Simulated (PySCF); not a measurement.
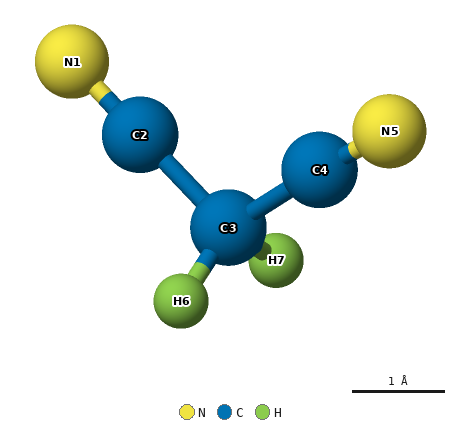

Starting structure of C$_{3}$H$_{2}$N$_{2}$. The picture is a ball-and-stick view, seen at a tilt.

The start comes from GFN2-xTB. Its atoms were then displaced at random by about 0.01 Å.

Computed with PBE0-D3(BJ)/def2-SVP geometry optimisation, gas phase in PySCF.

```xyz
7

N     0.0438    2.1986    0.9181
C    -0.1769    1.1712    0.5064
C    -0.4410   -0.1565   -0.0139
C     0.8204   -0.9459    0.0611
N     1.7358   -1.5820    0.1075
H    -1.2087   -0.6275    0.5899
H    -0.7395   -0.0870   -1.0479
```

> Where does the relaxation end?

N1 moves most after the best rigid fit: 0.11 Å. Largest moves by element: N 0.11 Å, C 0.06 Å, H 0.02 Å. Near-neighbour distances that change, for instance: C4–N5 1.116 → 1.155 Å, C3–C4 1.490 → 1.461 Å, N1–C2 1.129 → 1.155 Å, C3–H6 1.084 → 1.103 Å. Among the angles between lasting bonds that change: C2–C3–C4 108.2° → 113.3°, H6–C3–H7 111.5° → 107.0°. Over 6 geometry steps the energy falls by 20.8 kJ/mol. The run took 12 s on 1 thread of Arm Neoverse V1, with other jobs on the host.

History of the run:

| step | E − E(0), kJ/mol |
| --- | --- |
| 0 | 0.00 |
| 1 | -19.88 |
| 2 | -20.64 |
| 3 | -20.78 |
| 4 | -20.81 |
| 5 | -20.83 |
| 6 | -20.83 |

Final geometry:

```xyz
7

N    -0.0278    2.2764    0.9212
C    -0.1740    1.2033    0.5190
C    -0.3880   -0.1470    0.0026
C     0.8104   -0.9818    0.0532
N     1.7423   -1.6641    0.0832
H    -1.1901   -0.6331    0.5828
H    -0.7389   -0.0827   -1.0410
```

The end point in the same view:

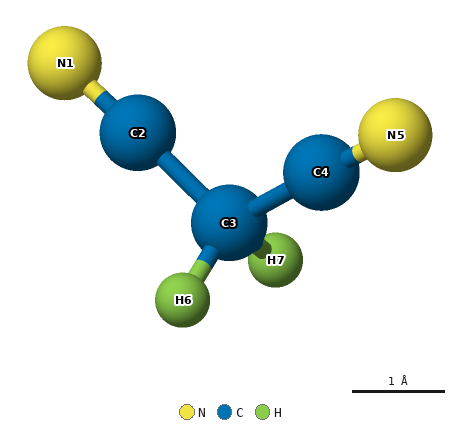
